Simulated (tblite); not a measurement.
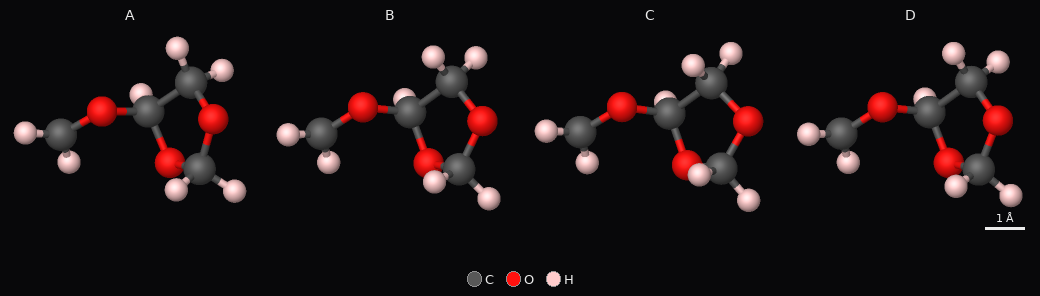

4 geometries from one relaxation of C4H7O3 (multiplicity 2), in shuffled order. Style: ball-and-stick. Shown at a tilt.

These are results of tblite, GFN2-xTB geometry optimisation, gas phase, not measurements. 

Q: Order the frames from highest to lowest energy.

A: A, D, B, C. They are steps 0, 29, 34, 80, at +5.28 kcal/mol, +1.30 kcal/mol, +0.67 kcal/mol relative to the last. The atom that moves furthest after the best rigid fit is an O atom (0.64 Å). By element the largest moves are O 0.64 Å, H 0.58 Å, C 0.10 Å. Some distances before and after: C–O 1.437 → 1.396 Å, C–C 1.515 → 1.547 Å, C–H 1.103 → 1.089 Å, C–H 1.086 → 1.100 Å. Among the angles between lasting bonds that change: C–C–H 113.9° → 108.5°, O–C–O 110.6° → 106.0°, O–C–H 111.1° → 107.3°. Groups turn about C–O by about 45°, C–C by about 40°, C–O by about 35°. The energy falls by 5.28 kcal/mol in 80 geometry steps. Cost: 0.28 s on 1 thread of Arm Neoverse V2 (shared host).
